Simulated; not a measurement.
# C2H7MgN: rigid torsion scan

Wanted for C2H7MgN: a rigid torsion scan.

All numbers are computed with an electronic-structure code, driven from Python. Level of theory: PBE0/6-31G*.

## (1) The system

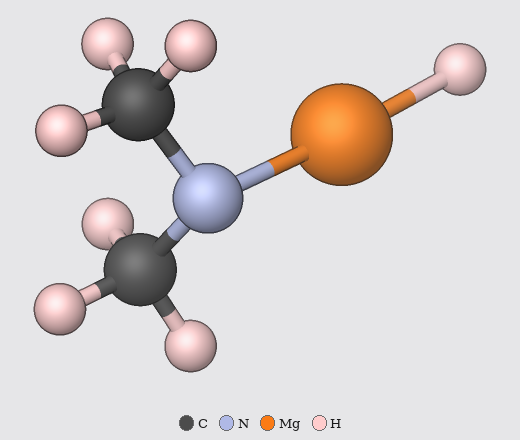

The starting structure, viewed from a chosen angle; carbon dark grey, nitrogen light blue, magnesium orange, hydrogen pink.

No structure file is read: the coordinates are typed or built in the script.

## (2) The script

File c2h7mgn.py:

```python
"""Energy of C2H7MgN as one group turns about a bond."""

import dft as az
from ase import Atoms

atoms = Atoms(["C", "N", "C", "Mg", "H", "H", "H", "H", "H", "H", "H"], positions=[
    (-0.2554, 1.1794, -0.4426),
    (0.3231, -0.0932, -0.5503),
    (1.0742, -0.3648, 0.641),
    (-1.1373, -1.4811, -0.6064),
    (0.4688, 2.0141, -0.3924),
    (-0.9892, 1.2832, 0.4184),
    (-0.8725, 1.4073, -1.3688),
    (0.4924, -0.3424, 1.5477),
    (1.5684, -1.3558, 0.6067),
    (1.925, 0.381, 0.7936),
    (-2.532, -2.6849, -0.6263),
])

# start the scan from a relaxed geometry
first = (
    az.Crystal.molecule_from_ase(atoms).calculation()
    .basis(gaussian="6-31G*")
    .functional("pbe0")
    .relax(force_tolerance=0.02, max_steps=80)
)
atoms.positions = first.run().report["positions_ang"]

start = atoms.get_dihedral(2, 1, 0, 4)
energies = {}
for turn in range(0, 121, 15):
    turned = atoms.copy()
    turned.set_dihedral(2, 1, 0, 4, start + turn, indices=[0, 4, 5, 6])
    job = (
        az.Crystal.molecule_from_ase(turned).calculation()
        .basis(gaussian="6-31G*")
        .functional("pbe0")
    )
    energies[round((start + turn) % 360)] = job.run().report["free_energy_ev"]
floor = min(energies.values())
print("dihedral C2-N1-C0-H4 (deg)   E - E(min) (kJ/mol)")
for angle, e in sorted(energies.items()):
    print(f"{angle:8d} {96.485332 * (e - floor):14.3f}  " + "#" * int(30 * (e - floor) / max(max(energies.values()) - floor, 1e-9)))
```

## (3) The calls as engine input

The engine receives this input (first run):

```yaml
crystal:
  periodic: [false, false, false]
  atoms:
    - { symbol: C, position_ang: [-0.2554, 1.1794, -0.4426] }
    - { symbol: "N", position_ang: [0.3231, -0.0932, -0.5503] }
    - { symbol: C, position_ang: [1.0742, -0.3648, 0.641] }
    - { symbol: Mg, position_ang: [-1.1373, -1.4811, -0.6064] }
    - { symbol: H, position_ang: [0.4688, 2.0141, -0.3924] }
    - { symbol: H, position_ang: [-0.9892, 1.2832, 0.4184] }
    - { symbol: H, position_ang: [-0.8725, 1.4073, -1.3688] }
    - { symbol: H, position_ang: [0.4924, -0.3424, 1.5477] }
    - { symbol: H, position_ang: [1.5684, -1.3558, 0.6067] }
    - { symbol: H, position_ang: [1.925, 0.381, 0.7936] }
    - { symbol: H, position_ang: [-2.532, -2.6849, -0.6263] }
basis:
  gaussian:
    orbitals: "6-31G*"
hamiltonian:
  xc: pbe0
relax:
  f_tol: 0.02
  max_steps: 80
```

## (4) The run

Command:

```bash
$ python c2h7mgn.py
```

The log of the run:

```text
dihedral C2-N1-C0-H4 (deg)   E - E(min) (kJ/mol)
      60          0.000
      75          2.359  ###
      90          8.451  ##############
     105         14.937  #########################
     120         17.915  ##############################
     135         15.490  #########################
     150          9.281  ###############
     165          3.106  #####
     180          0.405
```

Run time: 23 s. Hardware: 1 thread of AMD EPYC 9R45 (Zen 5), shared host; peak memory 0.24 GiB.

Lines on the test bed's own set-up are left out of the output.

## (5) How the relaxation of run 0 went

Relaxation path:

| step | E - E(step 1) (eV) | largest force component (eV/Å) |
| --- | --- | --- |
| 1 | 0.0000 | 1.9882 |
| 2 | -0.2805 | 1.0111 |
| 3 | -0.4196 | 0.5068 |
| 4 | -0.5183 | 0.2683 |
| 5 | -0.5734 | 0.2737 |
| 6 | -0.5867 | 0.3337 |
| 7 | -0.5864 | 0.3428 |
| 8 | -0.5917 | 0.0094 |

Step 1 is the start. Step 7 was tried and not accepted.

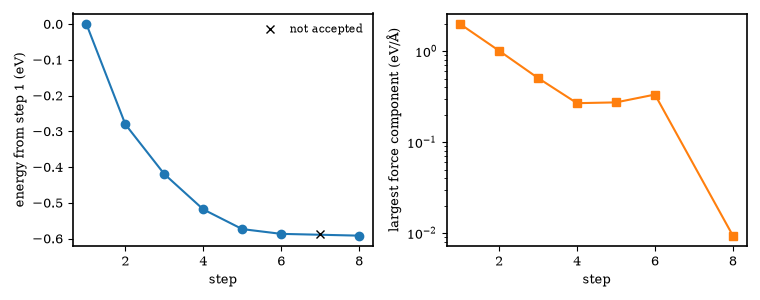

Energy and largest force along the relaxation.

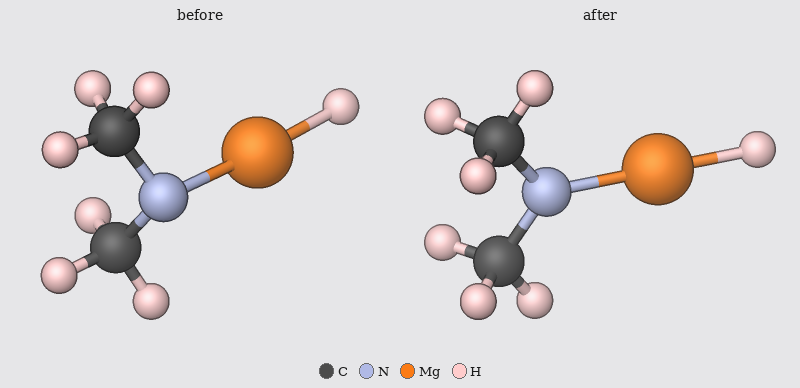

The structure before (left) and after (right) the relaxation, drawn at the same scale.

Before: Bond lengths: C1–N2 1.402 Å, N2–C3 1.434 Å, N2–Mg4 2.015 Å, C1–H5 1.106 Å, C1–H6 1.136 Å, C1–H7 1.136 Å, C3–H8 1.078 Å, C3–H9 1.108 Å, C3–H10 1.142 Å, Mg4–H11 1.842 Å. Angles (14 of 16 angles, heavy atoms first): C1–N2–C3 108.9°, C1–N2–Mg4 109.2°, C3–N2–Mg4 105.8°, N2–C1–H5 114.7°, N2–C1–H6 114.1°, N2–C1–H7 110.1°, N2–C3–H8 114.3°, N2–C3–H9 112.2°, N2–C3–H10 112.2°, N2–Mg4–H11 177.1°, H5–C1–H6 108.6°, H5–C1–H7 104.0°, H6–C1–H7 104.4°, H8–C3–H9 106.6°.

After: Bond lengths: C1–N2 1.441 Å, N2–C3 1.441 Å, N2–Mg4 1.911 Å, C1–H5 1.107 Å, C1–H6 1.107 Å, C1–H7 1.099 Å, C3–H8 1.106 Å, C3–H9 1.099 Å, C3–H10 1.107 Å, Mg4–H11 1.712 Å. Angles (14 of 16 angles, heavy atoms first): C1–N2–C3 110.7°, C1–N2–Mg4 124.7°, C3–N2–Mg4 124.6°, N2–C1–H5 112.5°, N2–C1–H6 112.5°, N2–C1–H7 111.3°, N2–C3–H8 112.5°, N2–C3–H9 111.4°, N2–C3–H10 112.5°, N2–Mg4–H11 179.7°, H5–C1–H6 106.4°, H5–C1–H7 106.8°, H6–C1–H7 106.9°, H8–C3–H9 106.8°.

Run 0 is this relaxation; the runs after it count from 1.

## (6) The runs side by side

The 9 runs, in the order started:

| run | turn (°) | energy from run 1 (eV) | SCF cycles | CPU time (s) |
| --- | --- | --- | --- | --- |
| 1 | 0 | 0.0000 | 17 | 1 |
| 2 | 15 | 0.0244 | 17 | 1 |
| 3 | 30 | 0.0876 | 17 | 1.1 |
| 4 | 45 | 0.1548 | 17 | 1 |
| 5 | 60 | 0.1857 | 17 | 1.1 |
| 6 | 75 | 0.1605 | 17 | 1.1 |
| 7 | 90 | 0.0962 | 17 | 1.1 |
| 8 | 105 | 0.0322 | 17 | 1.1 |
| 9 | 120 | 0.0042 | 17 | 1 |

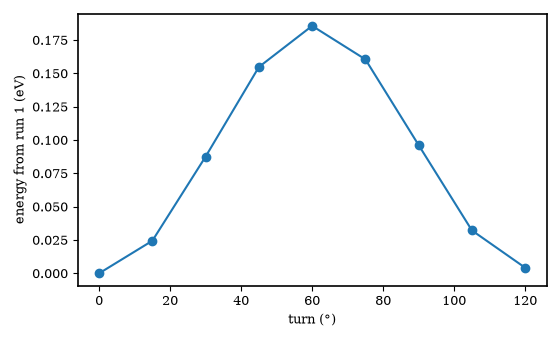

Energy against turn; lines join the points.

## (7) Results

| quantity | value |
| --- | --- |
| runs compared | 9 |
| range of energy | 0.186 eV |
| lowest point, turn (°) | 0 |

**Reading.** The lowest point lies at a turn of 0°, the highest 0.186 eV (17.9 kJ/mol) above it at 60°. The grid can miss the true lowest and highest points, and the rest of the molecule is held rigid. Run 0: The relaxation took 6 moves; the largest shift is 0.850 Å, of atom 11 (H). So large a move can change the bonding: the results belong to the relaxed structure. The scan is rigid and the energies are electronic, in a modest basis. With rigid groups the curve can differ much from the relaxed path, the start wasn't checked as a minimum of this torsion, and equivalent turns needn't return to the same energy.
